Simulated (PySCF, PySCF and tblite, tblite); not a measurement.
**C₉H₁₂: conformers and averaged spectra**

Aim: find the conformers of C₉H₁₂ (`C#C[C@@H]1[C@H](C)[C@H]1C(=C)C`), weigh them, and average their properties.

Programs: PySCF 2.14.0 with density-fitted response routines of our own, and tblite 0.8.0. All values are computed, except where a source is named. Atoms count from 0 throughout.

## Step 1: The starting structure

21 atoms, charge 0, multiplicity 1; geometry from: MMFF94s geometry.

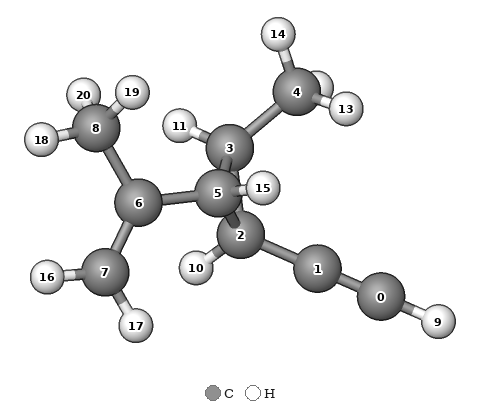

The starting geometry (carbon grey, hydrogen white), atoms numbered.

## Step 2: GFN2-xTB relaxation, conformer 1

What the job is given:

```
{"job": {"xc": "GFN2-xTB", "basis": "xTB", "kind": "relax"}, "charge": 0, "multiplicity": 1}
C     -2.627800     2.232900     1.126100
C     -1.823900     1.641600     0.473300
C     -0.831100     0.924500    -0.287700
C     -0.856900    -0.571500    -0.368700
C     -1.885200    -1.408400     0.343200
C      0.210200     0.120400     0.439800
C      1.607300     0.114500    -0.056900
C      2.323600     1.232200    -0.286000
C      2.248500    -1.247900    -0.217900
H     -3.365700     2.765400     1.703200
H     -0.540400     1.434300    -1.204900
H     -0.599800    -1.018300    -1.317400
H     -2.827000    -1.395200    -0.218300
H     -2.085600    -1.058200     1.350000
H     -1.544400    -2.435400     0.405700
H      0.140900     0.074100     1.538400
H      3.348200     1.192900    -0.627600
H      1.880600     2.205800    -0.142800
H      3.309700    -1.170800    -0.451100
H      2.154300    -1.822000     0.711900
H      1.755500    -1.794100    -1.023400
```

Run with:

```
$ OMP_NUM_THREADS=1 python ens_run.py task.json out
```

This one command runs the whole study; its stages follow in the order run.

The program printed:

```text
step      E/eV     max force
  0    -687.64333    1.651
  1    -687.64146    3.551
  2    -687.70629    0.901
  3    -687.71408    0.978
  4    -687.72461    0.223
  5    -687.72898    0.156
  6    -687.73187    0.181
  7    -687.73330    0.088
  8    -687.73464    0.090
  9    -687.73584    0.105
 10    -687.73668    0.084
 11    -687.73732    0.056
 12    -687.73796    0.076
 13    -687.73861    0.084
 14    -687.73921    0.061
 15    -687.73979    0.052
 16    -687.74044    0.087
 17    -687.74115    0.104
 18    -687.74171    0.067
 19    -687.74206    0.056
 20    -687.74233    0.047
 21    -687.74262    0.071
 22    -687.74297    0.069
 23    -687.74334    0.048
 24    -687.74374    0.051
 25    -687.74419    0.067
 26    -687.74470    0.084
 27    -687.74519    0.061
 28    -687.74563    0.050
 29    -687.74601    0.056
 30    -687.74638    0.075
 31    -687.74670    0.062
 32    -687.74696    0.036
 33    -687.74696    0.036
 34    -687.74707    0.029
 35    -687.74729    0.037
 36    -687.74734    0.055
 37    -687.74741    0.073
 38    -687.74761    0.036
 39    -687.74775    0.023
 40    -687.74786    0.028
 41    -687.74803    0.034
 42    -687.74816    0.032
 43    -687.74827    0.025
 44    -687.74834    0.021
 45    -687.74841    0.021
 46    -687.74850    0.027
 47    -687.74860    0.034
 48    -687.74871    0.034
 49    -687.74882    0.026
 50    -687.74895    0.030
 51    -687.74909    0.030
 52    -687.74925    0.030
 53    -687.74942    0.030
 54    -687.74961    0.029
 55    -687.74982    0.042
 56    -687.75004    0.041
 57    -687.75026    0.034
 58    -687.75048    0.034
 59    -687.75074    0.046
 60    -687.75104    0.053
 61    -687.75139    0.043
 62    -687.75181    0.059
 63    -687.75232    0.077
 64    -687.75295    0.081
 65    -687.75362    0.065
 66    -687.75419    0.048
 67    -687.75462    0.040
 68    -687.75497    0.050
 69    -687.75533    0.064
 70    -687.75564    0.049
 71    -687.75585    0.038
 72    -687.75600    0.036
 73    -687.75613    0.033
 74    -687.75634    0.032
 75    -687.75647    0.039
 76    -687.75661    0.032
 77    -687.75673    0.029
 78    -687.75687    0.031
 79    -687.75704    0.035
 80    -687.75727    0.049
 81    -687.75755    0.047
 82    -687.75786    0.045
 83    -687.75813    0.034
 84    -687.75834    0.034
 85    -687.75853    0.033
 86    -687.75870    0.038
 87    -687.75886    0.031
 88    -687.75901    0.026
 89    -687.75916    0.032
 90    -687.75930    0.031
 91    -687.75946    0.035
 92    -687.75959    0.025
 93    -687.75972    0.027
 94    -687.75983    0.031
 95    -687.76011    0.049
 96    -687.76041    0.046
 97    -687.76073    0.036
 98    -687.76099    0.042
 99    -687.76124    0.065
100    -687.76137    0.179
101    -687.76172    0.040
102    -687.76198    0.075
103    -687.76232    0.088
104    -687.76266    0.050
105    -687.76313    0.055
106    -687.76331    0.103
107    -687.76373    0.057
108    -687.76389    0.035
109    -687.76421    0.077
110    -687.76448    0.087
111    -687.76476    0.055
112    -687.76493    0.034
113    -687.76507    0.042
114    -687.76523    0.070
115    -687.76539    0.049
116    -687.76550    0.027
117    -687.76556    0.024
118    -687.76562    0.033
119    -687.76569    0.027
120    -687.76576    0.019
121    -687.76584    0.024
122    -687.76592    0.035
123    -687.76601    0.035
124    -687.76609    0.022
125    -687.76619    0.023
126    -687.76630    0.035
127    -687.76645    0.045
128    -687.76661    0.035
129    -687.76674    0.030
130    -687.76687    0.037
131    -687.76703    0.061
132    -687.76718    0.053
133    -687.76742    0.031
134    -687.76761    0.034
135    -687.76791    0.056
136    -687.76785    0.116
137    -687.76838    0.074
138    -687.76883    0.055
139    -687.76915    0.086
140    -687.76964    0.043
141    -687.77033    0.046
142    -687.77079    0.124
143    -687.77136    0.063
144    -687.77190    0.055
145    -687.77237    0.115
146    -687.77312    0.076
147    -687.77420    0.103
148    -687.77498    0.055
149    -687.77544    0.064
150    -687.77670    0.079
151    -687.77766    0.074
152    -687.77916    0.086
153    -687.77959    0.142
154    -687.78150    0.117
155    -687.78390    0.106
156    -687.78965    0.131
157    -687.79160    0.215
158    -687.79557    0.126
159    -687.79805    0.156
160    -687.80118    0.208
161    -687.80262    0.111
162    -687.80394    0.090
163    -687.80455    0.071
164    -687.80502    0.057
165    -687.80529    0.062
166    -687.80574    0.056
167    -687.80611    0.043
168    -687.80646    0.042
169    -687.80677    0.041
170    -687.80722    0.046
171    -687.80769    0.045
172    -687.80810    0.043
173    -687.80841    0.036
174    -687.80869    0.036
175    -687.80897    0.040
176    -687.80928    0.031
177    -687.80955    0.032
178    -687.80977    0.028
179    -687.80997    0.031
180    -687.81023    0.043
181    -687.81056    0.042
182    -687.81090    0.034
183    -687.81117    0.032
184    -687.81138    0.027
185    -687.81158    0.032
186    -687.81173    0.028
187    -687.81182    0.019
188    -687.81187    0.018
189    -687.81192    0.015
190    -687.81199    0.016
191    -687.81208    0.017
192    -687.81217    0.017
193    -687.81224    0.017
194    -687.81230    0.013
195    -687.81233    0.010
196    -687.81235    0.010
197    -687.81238    0.010
198    -687.81240    0.015
199    -687.81243    0.015
200    -687.81246    0.012
201    -687.81248    0.010
202    -687.81250    0.008
203    -687.81253    0.009
204    -687.81254    0.009
205    -687.81255    0.009
206    -687.81257    0.009
207    -687.81258    0.010
208    -687.81260    0.010
209    -687.81262    0.009
210    -687.81263    0.009
211    -687.81265    0.007
212    -687.81266    0.009
213    -687.81267    0.008
214    -687.81268    0.008
215    -687.81269    0.007
216    -687.81270    0.007
217    -687.81270    0.005
218    -687.81271    0.007
219    -687.81271    0.006
220    -687.81272    0.004
221    -687.81272    0.004
222    -687.81272    0.004
```

Relaxing gained 0.169 eV and moved the atoms by 1.15 Å on average (rms).

## Step 3: Shieldings, conformer 1: KT3/pcSseg-1 in tetrahydrofuran

What the job is given:

```
{"job": {"xc": "KT3", "basis": "pcSseg-1", "solvent": "tetrahydrofuran", "kind": "nmr", "pop": true}, "charge": 0, "multiplicity": 1}
C     -2.363922     1.749606     1.977196
C     -1.621798     1.441161     1.087899
C     -0.732459     1.051869     0.044090
C     -0.955611    -0.234381    -0.704260
C     -2.141430    -1.107334    -0.387156
C      0.186705    -0.141022     0.272393
C      1.599463    -0.104536    -0.165534
C      2.006248     0.466537    -1.291989
C      2.559177    -0.770042     0.775731
H     -3.015053     2.036269     2.747529
H     -0.313674     1.886337    -0.507011
H     -0.686570    -0.223839    -1.754106
H     -3.013730    -0.783150    -0.952731
H     -2.383282    -1.053410     0.671758
H     -1.928571    -2.143066    -0.647955
H      0.032552    -0.655776     1.213883
H      3.044330     0.471877    -1.575636
H      1.332081     0.951171    -1.977335
H      3.575918    -0.722770     0.395453
H      2.525966    -0.283284     1.750282
H      2.284740    -1.815271     0.916469
```

The program printed:

```text
coarse grid: 17216 points
cycle   1  E = -355.6950364520  dE =  1.003e+00  |g| = 6.401e-01  |ddm| = 4.377e+00
cycle   2  E = -355.6392272558  dE =  5.581e-02  |g| = 7.802e-01  |ddm| = 1.588e+00
cycle   3  E = -355.8128686338  dE = -1.736e-01  |g| = 6.548e-02  |ddm| = 9.396e-01
cycle   4  E = -355.8135598366  dE = -6.912e-04  |g| = 3.931e-02  |ddm| = 1.043e-01
cycle   5  E = -355.8139060374  dE = -3.462e-04  |g| = 1.654e-02  |ddm| = 4.232e-02
cycle   6  E = -355.8139718211  dE = -6.578e-05  |g| = 4.948e-03  |ddm| = 1.679e-02
cycle   7  E = -355.8139772506  dE = -5.429e-06  |g| = 1.883e-03  |ddm| = 5.663e-03
final grid: 165336 points
cycle   8  E = -355.8104780098  dE = -2.996e-04  |g| = 6.007e-03  |ddm| = 1.620e-01
cycle   9  E = -355.8104627571  dE =  1.525e-05  |g| = 9.424e-03  |ddm| = 1.497e-02
cycle  10  E = -355.8104850475  dE = -2.229e-05  |g| = 2.703e-03  |ddm| = 1.075e-02
cycle  11  E = -355.8104869116  dE = -1.864e-06  |g| = 7.537e-04  |ddm| = 3.227e-03
cycle  12  E = -355.8104870083  dE = -9.674e-08  |g| = 4.799e-04  |ddm| = 1.015e-03
cycle  13  E = -355.8104870678  dE = -5.951e-08  |g| = 6.164e-05  |ddm| = 4.460e-04
cycle  14  E = -355.8104870687  dE = -8.158e-10  |g| = 2.441e-05  |ddm| = 7.978e-05
converged SCF energy = -355.8104870687

GIAO shielding tensors (ppm)
atom      isotropic    diamagn.    paramagn.     s11        s22        s33       span
  0 C      122.275     255.260    -132.985     48.610     60.925    257.290    208.680
  1 C      104.520     251.171    -146.651      4.619     18.350    290.591    285.973
  2 C      160.628     259.989     -99.361    135.869    147.416    198.598     62.729
  3 C      152.811     254.169    -101.358    123.741    150.596    184.096     60.354
  4 C      166.968     245.709     -78.741    153.045    161.658    186.202     33.157
  5 C      149.263     252.602    -103.339    120.634    132.728    194.428     73.793
  6 C       38.914     257.346    -218.432    -64.384     26.521    154.605    218.989
  7 C       88.670     255.389    -166.719     -3.295    108.964    160.342    163.637
  8 C      155.960     246.988     -91.028    136.116    146.664    185.100     48.984
  9 H       30.083      35.929      -5.846     24.380     24.656     41.213     16.834
 10 H       29.960      33.092      -3.133     22.850     29.557     37.473     14.623
 11 H       30.375      35.001      -4.626     24.237     29.465     37.423     13.186
 12 H       30.180      27.933       2.247     25.746     27.193     37.599     11.853
 13 H       30.740      30.566       0.174     26.193     30.291     35.736      9.543
 14 H       30.058      29.506       0.552     25.436     27.924     36.813     11.377
 15 H       30.803      35.984      -5.181     24.316     32.544     35.549     11.233
 16 H       27.042      30.185      -3.142     24.953     25.440     30.734      5.781
 17 H       27.452      34.488      -7.035     24.471     25.131     32.755      8.285
 18 H       29.830      28.121       1.709     25.950     28.115     35.425      9.475
 19 H       29.476      29.241       0.235     25.621     28.557     34.251      8.630
 20 H       29.552      29.526       0.026     25.702     28.576     34.378      8.675
```

Run time: 28 s. Hardware: 1 thread of INTEL XEON PLATINUM 8581C at 2.10GHz, shared host; peak memory 0.95 GiB.

In short: HOMO -5.61 eV, LUMO -0.79 eV; dipole 1.11 D.

## Step 4: Single-point energy, conformer 1: B3LYP/def2-SVP in tetrahydrofuran

The job, as its differences from that of step 3:

```diff
@@ -1,2 +1,2 @@
-{"job": {"xc": "KT3", "basis": "pcSseg-1", "solvent": "tetrahydrofuran", "kind": "nmr", "pop": true}, "charge": 0, "multiplicity": 1}
+{"job": {"xc": "B3LYP", "basis": "def2-SVP", "solvent": "tetrahydrofuran", "kind": "sp"}, "charge": 0, "multiplicity": 1}
 C     -2.363922     1.749606     1.977196
```

The program printed:

```text
coarse grid: 17216 points
cycle   1  E = -349.6713049847  dE =  1.150e+00  |g| = 4.996e-01  |ddm| = 5.091e+00
cycle   2  E = -349.6753610549  dE = -4.056e-03  |g| = 4.936e-01  |ddm| = 1.215e+00
cycle   3  E = -349.7420614955  dE = -6.670e-02  |g| = 5.757e-02  |ddm| = 6.153e-01
cycle   4  E = -349.7424077179  dE = -3.462e-04  |g| = 4.507e-02  |ddm| = 9.905e-02
cycle   5  E = -349.7429102221  dE = -5.025e-04  |g| = 1.177e-02  |ddm| = 5.084e-02
cycle   6  E = -349.7429424213  dE = -3.220e-05  |g| = 3.568e-03  |ddm| = 1.429e-02
cycle   7  E = -349.7429453620  dE = -2.941e-06  |g| = 1.155e-03  |ddm| = 4.169e-03
final grid: 165336 points
cycle   8  E = -349.8177002620  dE = -6.605e-05  |g| = 6.546e-03  |ddm| = 5.946e-02
cycle   9  E = -349.8176958846  dE =  4.377e-06  |g| = 7.735e-03  |ddm| = 1.683e-02
cycle  10  E = -349.8177119465  dE = -1.606e-05  |g| = 1.285e-03  |ddm| = 9.697e-03
cycle  11  E = -349.8177123683  dE = -4.218e-07  |g| = 2.039e-04  |ddm| = 1.435e-03
cycle  12  E = -349.8177123767  dE = -8.385e-09  |g| = 9.333e-05  |ddm| = 3.237e-04
cycle  13  E = -349.8177123788  dE = -2.057e-09  |g| = 3.514e-05  |ddm| = 1.275e-04
cycle  14  E = -349.8177123791  dE = -2.809e-10  |g| = 1.259e-05  |ddm| = 4.332e-05
converged SCF energy = -349.8177123791
```

Wall time 13 s (1 thread of INTEL XEON PLATINUM 8581C at 2.10GHz, shared host); peak memory 0.81 GiB.

Key values: HOMO -6.37 eV, LUMO 0.10 eV; dipole 1.02 D.

[end of part 1 of 2]

Hardware used for the timed runs behind this: one thread of Intel Xeon Platinum 8581C. The machines were shared with other jobs.
